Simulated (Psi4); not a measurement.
## Energy and gradient calculation, with input and output: GeH3O

The run: energy and gradient calculation of GeH3O, multiplicity 2. Method and program: PBE0/def2-SVPD, UKS (Psi4 1.11).

The geometry comes from this level: PBE0-D4/def2-TZVP.

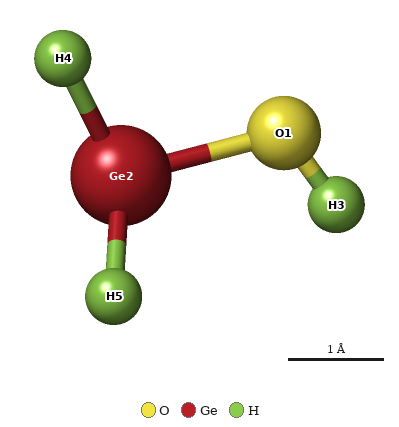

**Figure 1.** The structure (ball-and-stick view, seen at a tilt; atoms are numbered from 1 in the order of the input). Sticks mark near contacts.

Results in brief:

| quantity | value |
| --- | --- |
| outcome | converged |
| total energy | −2153.342951 hartree |
| basis functions | 85 |
| largest force | 0.369 eV/Å |
| ⟨S²⟩ | 0.752 |
| dipole moment | 1.41 D |
| hardware | 1 thread of Intel Xeon @ 2.50GHz (Skylake/Cascade Lake), 64 GiB of memory available, shared host |
| wall time | 13 s |
| peak memory | 0.48 GiB |

Input file (geh3o.py):
```python
import psi4

psi4.set_memory('1600 MB')
psi4.set_num_threads(1)
psi4.core.set_output_file('psi4.out', False)

m = psi4.geometry("""
0 2
O      0.355500    -1.075800     0.460700
Ge    -0.520100     0.416100     0.017700
H      1.097400    -0.907600     1.046500
H     -1.396800    -0.014400    -1.180300
H      0.513900     1.508000    -0.385900
symmetry c1
""")

options = {'basis': 'def2-SVPD', 'reference': 'uks', 'scf_type': 'df', 'orbital_optimizer_package': 'ooo'}
psi4.set_options(options)

energy_value, wavefunction = psi4.gradient("pbe0", molecule=m, return_wfn=True)
print('gradient / Eh bohr^-1')
print(energy_value.np.round(6))
print(f'energy = {wavefunction.energy():.10f} Eh')
```

Command:
```bash
python geh3o.py
```

The program's output:
```
gradient() will perform analytic gradient computation.

   => Loading Basis Set <=

    Name: DEF2-SVPD
    Role: ORBITAL
    Keyword: BASIS

         ---------------------------------------------------------
                                   SCF
                              UKS Reference
                        1 Threads,   1525 MiB Core
         ---------------------------------------------------------

  ==> Geometry <==

    Molecular point group: c1
    Full point group: C1

    Geometry (in Angstrom), charge = 0, multiplicity = 2:

       Center              X                  Y                   Z               Mass
    ------------   -----------------  -----------------  -----------------  -----------------
         O            0.705663389181    -1.227961870034     0.372970999708    15.994914619570
         GE          -0.169936610819     0.263938129966    -0.070029000292    73.921177761000
         H            1.447563389181    -1.059761870034     0.958770999708     1.007825032230
         H           -1.046636610819    -0.166561870034    -1.268029000292     1.007825032230
         H            0.864063389181     1.355838129966    -0.473629000292     1.007825032230

  Running in c1 symmetry.

  Rotational constants: A =      3.29189  B =      0.35340  C =      0.33318 [cm^-1]
  Rotational constants: A =  98688.34796  B =  10594.76541  C =   9988.43755 [MHz]
  Nuclear repulsion =  113.083763680620223

  Charge       = 0
  Multiplicity = 2
  Electrons    = 43
  Nalpha       = 22
  Nbeta        = 21

  ==> Algorithm <==

  SCF Algorithm Type is DF.
  DIIS enabled.
  MOM disabled.
  Fractional occupation disabled.
  Guess Type is SAD.
  Energy threshold   = 1.00e-08
  Density threshold  = 1.00e-08
  Integral threshold = 1.00e-12

  ==> Primary Basis <==

  Basis Set: DEF2-SVPD
    Blend: DEF2-SVPD
    Number of shells: 35
    Number of basis functions: 85
    Number of Cartesian functions: 91
    Spherical Harmonics?: true
    Max angular momentum: 2

  ==> DFT Potential <==

   => LibXC <=

    Version 7.1.2

   => Composite Functional: PBE0 <=

    PBE0 Hyb-GGA Exchange-Correlation Functional

    Deriv               =              1
    GGA                 =           TRUE
    Meta                =          FALSE

    Exchange Hybrid     =           TRUE
    MP2 Hybrid          =          FALSE

   => Exchange Functionals <=

    0.7500   Perdew, Burke & Ernzerhof

   => Exact (HF) Exchange <=

    0.2500               HF

   => Correlation Functionals <=

    1.0000   Perdew, Burke & Ernzerhof

   => LibXC Density Thresholds  <==

    XC_HYB_GGA_XC_PBEH:  1.00E-15

   => Molecular Quadrature <=

    Radial Scheme          =       TREUTLER
    Pruning Scheme         =           NONE
    Nuclear Scheme         =       TREUTLER

    Blocking Scheme        =         OCTREE
    BS radius alpha        =              1
    Pruning alpha          =              1
    Radial Points          =             75
    Spherical Points       =            302
    Total Points           =         109841
    Total Blocks           =            867
    Max Points             =            256
    Max Functions          =             84
    Weights Tolerance      =       1.00E-15

   => Loading Basis Set <=

    Name: (DEF2-SVPD AUX)
    Role: JKFIT
    Keyword: DF_BASIS_SCF

  ==> Integral Setup <==

  DFHelper Memory: AOs need 0.024 GiB; user supplied 0.879 GiB.
  SCF_SUBTYPE=INCORE selected. In-core MEM_DF algorithm will be used.
  Using in-core AOs.

  ==> MemDFJK: Density-Fitted J/K Matrices <==

    J tasked:                   Yes
    K tasked:                   Yes
    wK tasked:                   No
    Memory [MiB]:               900
    Algorithm:                 Core
    Schwarz Cutoff:           1E-12
    Mask sparsity (%):       0.1384
    Fitting Condition:        1E-10

   => Auxiliary Basis Set <=

  Basis Set: (DEF2-SVPD AUX)
    Blend: DEF2-UNIVERSAL-JKFIT
    Number of shells: 103
    Number of basis functions: 397
    Number of Cartesian functions: 524
    Spherical Harmonics?: true
    Max angular momentum: 5

  Cached 100.0% of DFT collocation blocks in 0.238 [GiB].

  Minimum eigenvalue in the overlap matrix is 1.0439207352E-03.
  Reciprocal condition number of the overlap matrix is 1.6429256397E-04.
    Using symmetric orthogonalization.

  ==> Pre-Iterations <==

  SCF Guess: Superposition of Atomic Densities via on-the-fly atomic UHF (no occupation information).

   -------------------------
    Irrep   Nso     Nmo
   -------------------------
     A         85      85
   -------------------------
    Total      85      85
   -------------------------

  ==> Iterations <==

                           Total Energy        Delta E     RMS |[F,P]|

   @DF-UKS iter SAD: -2149.79473033778231   -2.14979e+03   0.00000e+00
   @DF-UKS iter   1: -2151.99157563661629   -2.15199e+03   2.83162e-02 ADIIS+DIIS
   @DF-UKS iter   2: -2151.99157563661629    0.00000e+00   5.13849e-02 EDIIS+DIIS
   @DF-UKS iter   3: -2153.34139284053390   -1.34982e+00   5.91867e-04 ADIIS+DIIS
   @DF-UKS iter   4: -2153.34197209608465   -5.79256e-04   5.50209e-04 ADIIS+DIIS
   @DF-UKS iter   5: -2153.34284276105109   -8.70665e-04   1.88441e-04 ADIIS+DIIS
   @DF-UKS iter   6: -2153.34294623457390   -1.03474e-04   2.44104e-05 DIIS
   @DF-UKS iter   7: -2153.34295042465874   -4.19008e-06   6.19013e-06 DIIS
   @DF-UKS iter   8: -2153.34295075499085   -3.30332e-07   2.12481e-06 DIIS
   @DF-UKS iter   9: -2153.34295079444973   -3.94589e-08   8.95564e-07 DIIS
   @DF-UKS iter  10: -2153.34295079927597   -4.82623e-09   7.08548e-07 DIIS
   @DF-UKS iter  11: -2153.34295080070160   -1.42563e-09   1.69393e-07 DIIS
   @DF-UKS iter  12: -2153.34295080083302   -1.31422e-10   5.45205e-08 DIIS
   @DF-UKS iter  13: -2153.34295080085303   -2.00089e-11   2.36614e-08 DIIS
   @DF-UKS iter  14: -2153.34295080085303    0.00000e+00   5.38080e-09 Converged
  Energy and wave function converged.

  ==> Post-Iterations <==

   Electrons on quadrature grid:
      Nalpha   =   22.0000019756 ; deviation = 1.976e-06
      Nbeta    =   21.0000021623 ; deviation = 2.162e-06
      Ntotal   =   43.0000041379 ; deviation = 4.138e-06

   @Spin Contamination Metric:   2.080387759E-03
   @S^2 Expected:                7.500000000E-01
   @S^2 Observed:                7.520803878E-01
   @S   Expected:                5.000000000E-01
   @S   Observed:                5.000000000E-01

    Orbital Energies [Eh]
    ---------------------

    Alpha Occupied:

       1A   -399.077507     2A    -49.916560     3A    -44.411921
       4A    -44.410677     5A    -44.410137     6A    -19.227819
       7A     -6.301184     8A     -4.460051     9A     -4.457624
      10A     -4.455103    11A     -1.259741    12A     -1.254409
      13A     -1.252769    14A     -1.251305    15A     -1.250660
      16A     -1.008137    17A     -0.584388    18A     -0.480052
      19A     -0.392112    20A     -0.371484    21A     -0.344313
      22A     -0.225798

    Alpha Virtual:

      23A     -0.009751    24A      0.017991    25A      0.048367
      26A      0.057259    27A      0.075642    28A      0.113460
      29A      0.118131    30A      0.127609    31A      0.130728
      32A      0.163611    33A      0.178293    34A      0.191783
      35A      0.218576    36A      0.224159    37A      0.235087
      38A      0.270609    39A      0.277777    40A      0.290641
      41A      0.328357    42A      0.347674    43A      0.354038
      44A      0.368308    45A      0.394315    46A      0.416119
      47A      0.464450    48A      0.487092    49A      0.527383
      50A      0.545518    51A      0.552831    52A      0.596312
      53A      0.639558    54A      0.660419    55A      0.723671
      56A      0.726240    57A      0.744295    58A      0.778281
      59A      0.824344    60A      0.965364    61A      0.994540
      62A      1.098961    63A      1.229982    64A      1.329611
      65A      1.600684    66A      1.647360    67A      1.666011
      68A      1.752616    69A      1.776679    70A      1.824406
      71A      1.835025    72A      1.927860    73A      1.970948
      74A      2.086297    75A      2.286387    76A      2.512718
      77A      2.544310    78A      2.588377    79A      2.616736
      80A      2.735521    81A      2.846033    82A      2.965302
      83A      3.032686    84A      3.132041    85A      3.886904

    Beta Occupied:

       1A   -399.076179     2A    -49.915943     3A    -44.410303
       4A    -44.409966     5A    -44.409755     6A    -19.224257
       7A     -6.298899     8A     -4.457000     9A     -4.454711
      10A     -4.454303    11A     -1.257447    12A     -1.251190
      13A     -1.250259    14A     -1.248462    15A     -1.247951
      16A     -1.000321    17A     -0.569596    18A     -0.468668
      19A     -0.380726    20A     -0.351057    21A     -0.333171

    Beta Virtual:

      22A     -0.099733    23A     -0.000643    24A      0.027094
      25A      0.063909    26A      0.071422    27A      0.088046
      28A      0.119333    29A      0.123594    30A      0.135864
      31A      0.146966    32A      0.170226    33A      0.188157
      34A      0.201462    35A      0.226972    36A      0.232088
      37A      0.247276    38A      0.277593    39A      0.287588
      40A      0.300920    41A      0.334363    42A      0.359591
      43A      0.363183    44A      0.376727    45A      0.404426
      46A      0.419702    47A      0.481985    48A      0.494406
      49A      0.533713    50A      0.550006    51A      0.565560
      52A      0.608100    53A      0.645664    54A      0.683673
      55A      0.735922    56A      0.745017    57A      0.752093
      58A      0.793610    59A      0.833852    60A      0.974658
      61A      1.008706    62A      1.104882    63A      1.239872
      64A      1.333918    65A      1.605830    66A      1.658119
      67A      1.674662    68A      1.760523    69A      1.779863
      70A      1.834875    71A      1.845009    72A      1.939486
      73A      1.976109    74A      2.097029    75A      2.289543
      76A      2.522758    77A      2.557188    78A      2.601117
      79A      2.631284    80A      2.743876    81A      2.855292
      82A      2.972103    83A      3.039213    84A      3.137696
      85A      3.889459

    Final Occupation by Irrep:
              A
    DOCC [    21 ]
    SOCC [     1 ]
    NA   [    22 ]
    NB   [    21 ]

  @DF-UKS Final Energy: -2153.34295080084939

   => Energetics <=

    Nuclear Repulsion Energy =            113.0837636806202227
    One-Electron Energy =               -3224.8372726497173062
    Two-Electron Energy =                1025.1352745886681532
    DFT Exchange-Correlation Energy =     -66.7247164204202079
    Empirical Dispersion Energy =           0.0000000000000000
    VV10 Nonlocal Energy =                  0.0000000000000000
    Total Energy =                      -2153.3429508008493940

  UHF NO Occupations:
  HONO-2 :   20  A 1.9998354
  HONO-1 :   21  A 1.9993293
  HONO-0 :   22  A 1.0000000
  LUNO+0 :   23  A 0.0006707
  LUNO+1 :   24  A 0.0001646
  LUNO+2 :   25  A 0.0001115
  LUNO+3 :   26  A 0.0000499

Computation Completed

Properties will be evaluated at   0.000000,   0.000000,   0.000000 [a0]

Properties computed using the SCF density matrix

 Multipole Moments:

 ------------------------------------------------------------------------------------
     Multipole            Electronic (a.u.)      Nuclear  (a.u.)        Total (a.u.)
 ------------------------------------------------------------------------------------

 L = 1.  Multiply by 2.5417464519 to convert [e a0] to [Debye]
 Dipole X            :         -2.5773738            2.7822924            0.2049186
 Dipole Y            :          2.8319927           -2.3586813            0.4733114
 Dipole Z            :          0.2771354           -0.0756779            0.2014576
 Magnitude           :                                                    0.5537152

 ------------------------------------------------------------------------------------

	total time  =         10 seconds =       0.17 minutes

         ------------------------------------------------------------
                                   SCF GRAD
         ------------------------------------------------------------

  ==> Geometry <==

    Molecular point group: c1
    Full point group: C1

    Geometry (in Angstrom), charge = 0, multiplicity = 2:

       Center              X                  Y                   Z               Mass
    ------------   -----------------  -----------------  -----------------  -----------------
         O            0.705663389181    -1.227961870034     0.372970999708    15.994914619570
         GE          -0.169936610819     0.263938129966    -0.070029000292    73.921177761000
         H            1.447563389181    -1.059761870034     0.958770999708     1.007825032230
         H           -1.046636610819    -0.166561870034    -1.268029000292     1.007825032230
         H            0.864063389181     1.355838129966    -0.473629000292     1.007825032230

  Nuclear repulsion =  113.083763680620223

  ==> Basis Set <==

  Basis Set: DEF2-SVPD
    Blend: DEF2-SVPD
    Number of shells: 35
    Number of basis functions: 85
    Number of Cartesian functions: 91
    Spherical Harmonics?: true
    Max angular momentum: 2

  ==> DFJKGrad: Density-Fitted SCF Gradients <==

    Gradient:                    1
    J tasked:                  Yes
    K tasked:                  Yes
    wK tasked:                  No
    Integrals threads:           1
    Memory [MiB]:             1144
    Schwarz Cutoff:          1E-12
    Fitting Condition:       1E-10

   => Auxiliary Basis Set <=

  Basis Set: (DEF2-SVPD AUX)
    Blend: DEF2-UNIVERSAL-JKFIT
    Number of shells: 103
    Number of basis functions: 397
    Number of Cartesian functions: 524
    Spherical Harmonics?: true
    Max angular momentum: 5

  ==> DFT Potential <==

   => LibXC <=

    Version 7.1.2

   => Composite Functional: PBE0 <=

    PBE0 Hyb-GGA Exchange-Correlation Functional

    Deriv               =              1
    GGA                 =           TRUE
    Meta                =          FALSE

    Exchange Hybrid     =           TRUE
    MP2 Hybrid          =          FALSE

   => Exchange Functionals <=

    0.7500   Perdew, Burke & Ernzerhof

   => Exact (HF) Exchange <=

    0.2500               HF

   => Correlation Functionals <=

    1.0000   Perdew, Burke & Ernzerhof

   => LibXC Density Thresholds  <==

    XC_HYB_GGA_XC_PBEH:  1.00E-15

   => Molecular Quadrature <=

    Radial Scheme          =       TREUTLER
    Pruning Scheme         =           NONE
    Nuclear Scheme         =       TREUTLER

    Blocking Scheme        =         OCTREE
    BS radius alpha        =              1
    Pruning alpha          =              1
    Radial Points          =             75
    Spherical Points       =            302
    Total Points           =         109841
    Total Blocks           =            867
    Max Points             =            256
    Max Functions          =             84
    Weights Tolerance      =       1.00E-15

  -Total Gradient:
     Atom            X                  Y                   Z
    ------   -----------------  -----------------  -----------------
       1       -0.002149285685     0.003563148118    -0.000554171613
       2        0.004252143363    -0.005413546111     0.002009695740
       3       -0.001922076191     0.001437287484    -0.001439014273
       4        0.000059687785     0.000166865512     0.000057336162
       5       -0.000208990971     0.000196082680    -0.000007479945

	total time  =          2 seconds =       0.03 minutes
```

Standard output:
```
gradient / Eh bohr^-1
[[-2.149e-03  3.563e-03 -5.540e-04]
 [ 4.252e-03 -5.414e-03  2.010e-03]
 [-1.922e-03  1.437e-03 -1.439e-03]
 [ 6.000e-05  1.670e-04  5.700e-05]
 [-2.090e-04  1.960e-04 -7.000e-06]]
energy = -2153.3429508008 Eh
```
